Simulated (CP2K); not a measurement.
# C3H6FNSi (SMILES CC[Si]1(F)C=N1) at MNDO

Aim: the vertical singlet–triplet gap of C3H6FNSi at MNDO, from 2 runs. 

Program for the calculation: CP2K 2026.2.

3 further runs of the same task are left out: 3 that didn't finish.

### 1 The structure to begin with

The species is C3H6FNSi (12 atoms), meant as a singlet with charge 0. SMILES: `CC[Si]1(F)C=N1`. Geometry: a rough force-field guess. This is one conformer, not always the lowest.

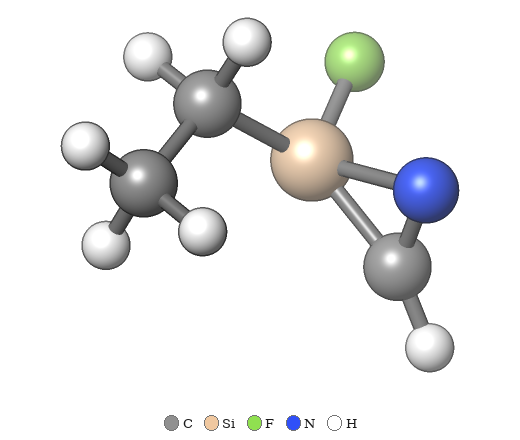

Viewed from a chosen angle; carbon grey, silicon light orange, fluorine green, nitrogen blue, hydrogen white.

### 2 Energy and forces at MNDO

Contents of qs.inp:

```
&GLOBAL
   PROJECT qs
   RUN_TYPE ENERGY_FORCE
   PRINT_LEVEL MEDIUM
&END GLOBAL

&FORCE_EVAL
   METHOD Quickstep
   &DFT
      &QS
         METHOD MNDO
         EPS_DEFAULT 1.0E-10
         &SE
            &COULOMB
               CUTOFF [angstrom] 50
               RC_RANGE [angstrom] 0
            &END COULOMB
            &EXCHANGE
               CUTOFF [angstrom] 50
               RC_RANGE [angstrom] 0
            &END EXCHANGE
         &END SE
      &END QS
      &POISSON
         PERIODIC NONE
         POISSON_SOLVER ANALYTIC
      &END POISSON
      &SCF
         SCF_GUESS ATOMIC
         EPS_SCF 1.0E-07
         MAX_SCF 80
         ADDED_MOS 8
         &DIAGONALIZATION
            ALGORITHM STANDARD
         &END DIAGONALIZATION
         &MIXING
            METHOD DIRECT_P_MIXING
            ALPHA 0.4
         &END MIXING
      &END SCF
      &PRINT
         &MOMENTS
            PERIODIC F
            REFERENCE COM
            MAX_MOMENT 1
         &END MOMENTS
         &MO ON
            ENERGIES T
            OCCUPATION_NUMBERS T
            NDIGITS 6
            &EACH
               QS_SCF 0
            &END EACH
            ADD_LAST NUMERIC
         &END MO
         &HIRSHFELD OFF
         &END HIRSHFELD
      &END PRINT
   &END DFT
   &SUBSYS
      &CELL
         ABC 13.1 11.1 11.9
         PERIODIC NONE
      &END CELL
      &COORD
         C      1.205100     0.025600    -1.127400
         C      0.769700    -0.619800     0.164900
         Si    -1.027900    -0.500200     0.648700
         F     -1.244000    -1.408400     1.925100
         C     -1.993200     0.889700     0.427300
         N     -1.106500     1.239700     1.278100
         H      0.994000     1.150900    -1.091700
         H      2.261600    -0.056800    -1.348700
         H      0.599200    -0.320700    -1.944700
         H      1.405500    -0.208000     0.989000
         H      1.034800    -1.675600     0.102900
         H     -2.821200     1.428500     0.010400
      &END COORD
      &TOPOLOGY
         &CENTER_COORDINATES
         &END CENTER_COORDINATES
      &END TOPOLOGY
   &END SUBSYS
   &PRINT
      &FORCES ON
      &END FORCES
   &END PRINT
&END FORCE_EVAL
```

On the command line:

```sh
$ OMP_NUM_THREADS=1 cp2k.psmp -i qs.inp > qs.out 2>&1
```

The program printed:

```text
CP2K| version string:                                       CP2K version 2026.2
[...]
 GLOBAL| Method name                                                        CP2K
[...]
 GLOBAL| Run type                                                   ENERGY_FORCE
[...]
                             - Atoms:                                         12
[...]
                             - Spherical basis functions:                     30
[...]
 Number of electrons:                                                         34
[...]
     1 P_Mix/Diag. 0.40E+00    0.0     0.85331091       -36.8840963566 -3.69E+01
[...]
    25 DIIS/Diag.  0.49E-07    0.0     0.00000003       -45.6816042844  1.42E-14
  *** SCF run converged in    25 steps ***
  Core-core repulsion energy [eV]:                           2697.95502624126129
  Core Hamiltonian energy [eV]:                             -2014.65695065836189
  Two-electron integral energy [eV]:                        -3852.71548989613120
  Electronic energy [eV]:                                   -3941.01469560642727
  Total energy [eV]:                                        -1243.05966936516597
  Atomic reference energy [eV]:                              1241.23601598055438
  Heat of formation [kcal/mol]:                               -42.05444943660907
[...]
 SE_DIPOLE| Moment [Debye]          0.74229198       1.33573294       3.20203612
 SE_DIPOLE| Derivative [a.u.]       0.00000000       0.00000000       0.00000000
 ENERGY| Total FORCE_EVAL ( QS ) energy [hartree]            -45.681604284365122
 FORCES| Atomic forces [hartree/bohr]
 FORCES|   Atom     x               y               z               |f|
 FORCES|      1 -1.88253691E-02  4.79010376E-02  1.51846569E-02   5.36607653E-02
 FORCES|      2 -9.89554896E-03 -1.21653352E-03  2.78006879E-03   1.03503925E-02
 FORCES|      3  6.47719969E-02  9.12999597E-03  1.86847558E-02   6.80285859E-02
 FORCES|      4 -1.18275981E-02 -1.27201948E-02  1.90889838E-03   1.74739614E-02
 FORCES|      5 -2.21393423E-02  2.33987055E-02 -2.75759103E-03   3.23303913E-02
 FORCES|      6 -4.94997826E-03 -1.01426337E-02 -3.75450783E-03   1.18941848E-02
 FORCES|      7  5.83672688E-03 -1.72897912E-02  8.44963089E-04   1.82679562E-02
 FORCES|      8  1.71572764E-02 -7.95375375E-03 -2.43723900E-03   1.90676288E-02
 FORCES|      9 -9.78113124E-03 -1.38924285E-02 -2.40648147E-02   2.94581976E-02
 FORCES|     10 -6.84455666E-03 -1.17340260E-03 -1.37484845E-03   7.07919754E-03
 FORCES|     11  2.72564810E-03 -1.73765353E-02  1.13540428E-03   1.76256143E-02
 FORCES|     12 -6.22812364E-03  1.33553448E-03 -6.14974624E-03   8.85395704E-03
 FORCES| Sum     8.04911693E-16  1.46757606E-15  1.04083409E-16
[...]
```

It took 0.44 s on 1 thread of Arm Neoverse N1, shared host; peak memory 0.14 GiB.

### 3 The triplet

Contents of calc.inp:

```
&GLOBAL
   PROJECT calc
   RUN_TYPE ENERGY_FORCE
   PRINT_LEVEL MEDIUM
&END GLOBAL

&FORCE_EVAL
   METHOD QS
   &DFT
      MULTIPLICITY 3
      UKS T
      &QS
         METHOD MNDO
         EPS_DEFAULT 1.0E-10
         &SE
            &COULOMB
               CUTOFF [angstrom] 50
               RC_RANGE [angstrom] 0
            &END COULOMB
            &EXCHANGE
               CUTOFF [angstrom] 50
               RC_RANGE [angstrom] 0
            &END EXCHANGE
         &END SE
      &END QS
      &POISSON
         PERIODIC NONE
         POISSON_SOLVER ANALYTIC
      &END POISSON
      &SCF
         SCF_GUESS ATOMIC
         EPS_SCF 1.0E-07
         MAX_SCF 40
         &OT
            MINIMIZER CG
            PRECONDITIONER FULL_SINGLE_INVERSE
         &END OT
         &OUTER_SCF
            EPS_SCF 1.0E-07
            MAX_SCF 10
         &END OUTER_SCF
      &END SCF
      &PRINT
         &MOMENTS
            PERIODIC F
            REFERENCE COM
            MAX_MOMENT 1
         &END MOMENTS
         &MO_CUBES
            NLUMO 3
            NHOMO -1
            WRITE_CUBE F
         &END MO_CUBES
         &HIRSHFELD OFF
         &END HIRSHFELD
      &END PRINT
   &END DFT
   &SUBSYS
      &CELL
         ABC 13.1 11.1 11.9
         PERIODIC NONE
      &END CELL
      &COORD
         C      1.205100     0.025600    -1.127400
         C      0.769700    -0.619800     0.164900
         Si    -1.027900    -0.500200     0.648700
         F     -1.244000    -1.408400     1.925100
         C     -1.993200     0.889700     0.427300
         N     -1.106500     1.239700     1.278100
         H      0.994000     1.150900    -1.091700
         H      2.261600    -0.056800    -1.348700
         H      0.599200    -0.320700    -1.944700
         H      1.405500    -0.208000     0.989000
         H      1.034800    -1.675600     0.102900
         H     -2.821200     1.428500     0.010400
      &END COORD
      &TOPOLOGY
         &CENTER_COORDINATES
         &END CENTER_COORDINATES
      &END TOPOLOGY
   &END SUBSYS
   &PRINT
      &FORCES ON
      &END FORCES
   &END PRINT
&END FORCE_EVAL
```

On the command line:

```sh
$ OMP_NUM_THREADS=1 cp2k.psmp -i calc.inp > calc.out 2>&1
```

The program printed:

```text
CP2K| version string:                                       CP2K version 2026.2
[...]
 GLOBAL| Method name                                                        CP2K
[...]
 GLOBAL| Run type                                                   ENERGY_FORCE
[...]
                             - Atoms:                                         12
[...]
                             - Spherical basis functions:                     30
[...]
 Number of electrons:                                                         18
[...]
     1 OT CG       0.80E-01    0.0     0.15150868       -37.9941144757 -3.80E+01
[...]
    40 OT CG       0.39E+00    0.0     0.00000007       -45.6142441484 -2.29E-12
  *** SCF run converged in    40 steps ***
  Core-core repulsion energy [eV]:                           2697.95502624126129
  Core Hamiltonian energy [eV]:                             -2011.22923347949450
  Two-electron integral energy [eV]:                        -3855.90499922076697
  Electronic energy [eV]:                                   -3939.18173308987753
  Total energy [eV]:                                        -1241.22670684861646
  Atomic reference energy [eV]:                              1241.23601598055438
  Heat of formation [kcal/mol]:                                 0.21467369933298
[...]
 SE_DIPOLE| Moment [Debye]          1.35494610      -0.45870449       2.07965530
 SE_DIPOLE| Derivative [a.u.]       0.00000000       0.00000000       0.00000000
 *** WARNING in qs_scf_post_se.F:140 :: Printing of MO cube files not ***
 *** implemented for Semi-Empirical method.                           ***
 ENERGY| Total FORCE_EVAL ( QS ) energy [hartree]            -45.614244148394704
 FORCES| Atomic forces [hartree/bohr]
 FORCES|   Atom     x               y               z               |f|
 FORCES|      1 -1.91308371E-02  4.61588770E-02  1.65980081E-02   5.26509708E-02
 FORCES|      2 -6.24825990E-03  7.54545263E-03  1.15626553E-02   1.51548542E-02
 FORCES|      3  7.85508882E-02 -1.17151416E-01 -1.85998404E-02   1.42269639E-01
 FORCES|      4 -5.63312942E-03 -9.04743466E-04  5.14188054E-03   7.68047156E-03
 FORCES|      5 -2.06772866E-02  8.49621784E-02  2.57308476E-02   9.11493196E-02
 FORCES|      6 -3.10492043E-02  3.66753048E-02 -6.48708718E-03   4.84893119E-02
 FORCES|      7  5.77308983E-03 -1.68523946E-02  7.85528406E-04   1.78311195E-02
 FORCES|      8  1.72910200E-02 -7.69490065E-03 -2.79688702E-03   1.91314778E-02
 FORCES|      9 -9.71680382E-03 -1.37081907E-02 -2.41151434E-02   2.93916809E-02
 FORCES|     10 -4.18476623E-03 -1.46832688E-03 -1.53463836E-03   4.69290605E-03
 FORCES|     11  1.79144270E-03 -1.71281810E-02  1.11053025E-03   1.72573790E-02
 FORCES|     12 -6.76615335E-03 -4.33659831E-04 -7.39585373E-03   1.00333217E-02
 FORCES| Sum     1.65145675E-15  1.44328993E-15 -5.27355937E-16
[...]
```

Wall time 2.8 s (1 thread of Arm Neoverse N1, shared host); peak memory 0.14 GiB.

### 4 Outcome

Level: MNDO.

```
                                          quantity           value
                             singlet: total energy    -45.68160 Eh
                            singlet: dipole moment          3.55 D
                              singlet: HOMO energy        -9.36 eV
                              singlet: LUMO energy         0.02 eV
                            singlet: HOMO–LUMO gap         9.37 eV
singlet: heat of formation at this unrelaxed shape  -42.1 kcal/mol
                 singlet: largest force on an atom      3.498 eV/Å
                             triplet: total energy    -45.61424 Eh
                            triplet: dipole moment          2.52 D
triplet: heat of formation at this unrelaxed shape    0.2 kcal/mol
                 triplet: largest force on an atom      7.316 eV/Å
  vertical energy of the triplet above the singlet        1.833 eV
```

In words: At this shape the triplet lies 1.83 eV (42 kcal/mol) above the singlet. The largest force (singlet) is 3.50 eV/Å: the shape isn't a stationary point for this species at this level.
